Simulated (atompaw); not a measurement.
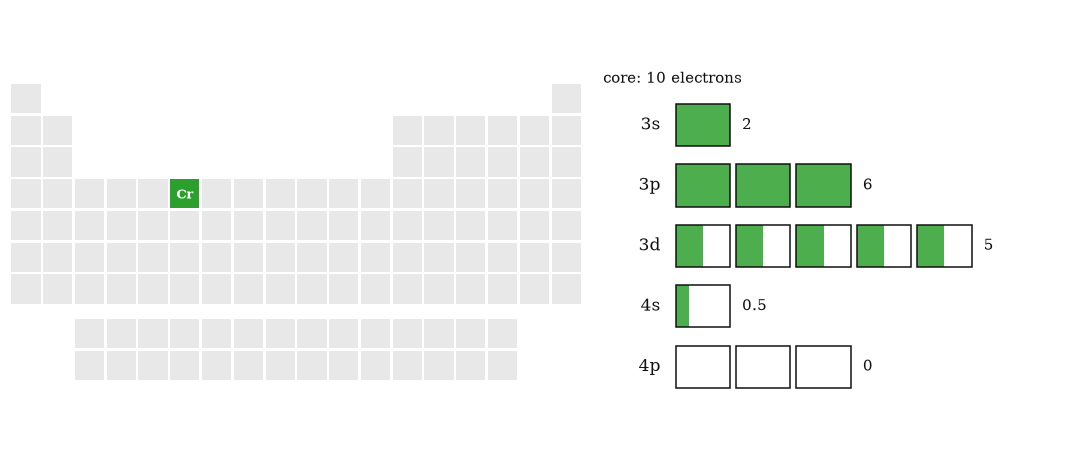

Left, the place of chromium in the periodic table; right, the valence shells of the reference configuration: a box for each of the 2l + 1 orbitals, shaded by the share of the shell that is filled, with the electron count at the right.

## Run report: Cr, pseudopotential generation

Chromium (Cr, Z = 24), core [Ne], reference valence 3s2 3p6 3d5 4s0.5 4p0 (an ion of charge +0.5), valence charge 14. Level asked for: PAW (atompaw) potential, PBE, non-relativistic, made with atompaw 4.2.0.5.

Input file:
```
Cr 24
GGA-PBE loggrid 1500 logderivrange -8 5 326
4 4 3 0 0 0
4 0 0.5
4 1 0
3 2 5
0 0 0
c
c
v
v
c
v
v
v
2
1.90 1.55 1.45 1.20
n
n
y
2.75
n
custom rrkj gramschmidtortho sinc
3 0 troulliermartins
1.25
1.90
1.55
1.85
1.90
1.90
```

The lines that ask for output files, and the closing END, are left off the end of the input.

Hardware: 1 CPU thread, shared host.

Launched with:
```bash
atompaw < Cr.input > Cr.log
```

The program's output:
```
 Completed calculations for Cr (AE)

 Exchange-correlation type: GGA, Perdew-Burke-Ernzerhof

 Radial integration grid is logarithmic
 r0 =   3.4351539E-04 h =   8.2443693E-03   n =      1500 rmax =   8.0000000E+01

 Non-relativistic calculation

 AEatom converged in  53 iterations
   nz     =  24.00
   delta  =       1.653992257189E-17

 All Electron Orbital energies:
  n  l      occupancy      energy
  1  0      2.0000000E+00 -4.2903545E+02
  2  0      2.0000000E+00 -4.8580255E+01
  3  0      2.0000000E+00 -5.5706143E+00
  4  0      5.0000000E-01 -4.9539788E-01
  2  1      6.0000000E+00 -4.1316739E+01
  3  1      6.0000000E+00 -3.5573939E+00
  4  1      0.0000000E+00 -2.4517520E-01
  3  2      5.0000000E+00 -4.6124146E-01

 Total energy
   Total                    :    -2087.86639274690333

 ---
 Completed calculations for Cr (SC)

 Exchange-correlation type: GGA, Perdew-Burke-Ernzerhof

 Radial integration grid is logarithmic
 r0 =   3.4351539E-04 h =   8.2443693E-03   n =      1500 rmax =   8.0000000E+01

 Non-relativistic calculation

 SCatom converged in   1 iterations
   nz     =  24.00
   delta  =       7.951132000152E-19

 Valence Electron Orbital energies:
  n  l      occupancy      energy
   3  0      2.0000000E+00 -5.5706143E+00
   4  0      5.0000000E-01 -4.9539788E-01
   3  1      6.0000000E+00 -3.5573939E+00
   4  1      0.0000000E+00 -2.4517520E-01
   3  2      5.0000000E+00 -4.6124146E-01

 Total energy
   Total                    :    -2087.86639274620438
   Valence                  :     -246.24095647837504

 PAW parameters:
       lmax =            2
         rc =    1.9100927668370284
        irc =         1047
   rc_shape =    1.5542628984218507
    rc_vloc =    1.4550370874282961
    rc_core =    1.2036536050519497
   Vloc: Norm-conserving Troullier-Martins with l= 3;e=   0.0000E+00
   Projector type: RRKJ pseudization + Gram-Schmidt ortho.
   Sinc^2 compensation charge shape zeroed at   1.5543E+00

 Number of basis functions     6
 No.   n  nodes  l      Energy         Cp coeff         Occ
  1    3    2    0   -0.5570614E+01  0.1000000E+01  0.2000000E+01
  2    4    3    0   -0.4953979E+00 -0.1093411E+00  0.5000000E+00
  3    3    1    1   -0.3557394E+01  0.1000000E+01  0.6000000E+01
  4    4    2    1   -0.2451752E+00 -0.2459634E+01  0.0000000E+00
  5    3    0    2   -0.4612415E+00  0.1000000E+01  0.5000000E+01
  6  999    1    2    0.2750000E+01 -0.6223571E+00  0.0000000E+00

 Eigenvalues of overlap operator (in the basis of projectors):
    1       -3.60559291E+01
    2        4.98734647E-02
    3        1.51709695E+00
    4        2.51518019E+00
    5        1.89067058E+01
    6        4.60796772E+03

The overlap operator has at least one negative eigenvalue!
It might be not positive definite...
Program is stopping.
This probably means that your projectors are too similar
or that your PAW basis is incomplete.
Advice: try to change your input parameters (f.i. : reference energies).
```

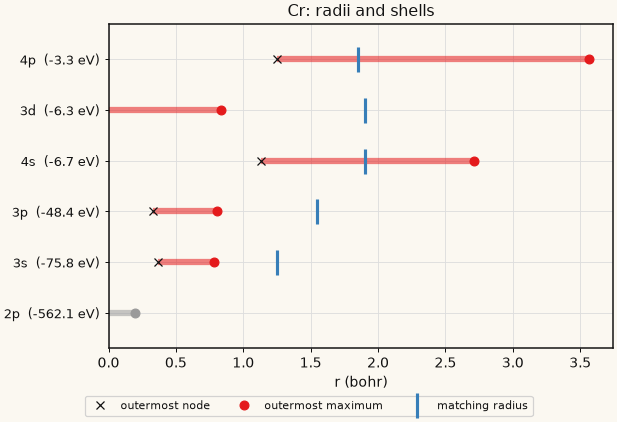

Outer shells of the all-electron reference atom: each bar runs from the outermost node (or the nucleus) to the outermost maximum of u(r); the tick is the radius chosen for the pseudo-wave. Shells without a tick have no pseudo-wave of their own. Levels, nodes and maxima are from ld1.x, non-relativistic.

- Radii against the shells: 3s: 1.25 bohr, outside the maximum; 3p: 1.55 bohr, outside the maximum; 4s: 1.90 bohr, between node and maximum; 3d: 1.90 bohr, outside the maximum; 4p: 1.85 bohr, between node and maximum.

Outcome:

```tsv
quantity	value
outcome	ended with an error
wall time	0.57 s
```

What went wrong:

The generator stopped with the message “atompaw: The overlap operator has at least one negative eigenvalue!”. In words: the overlap operator built from these waves and projectors is not positive definite.
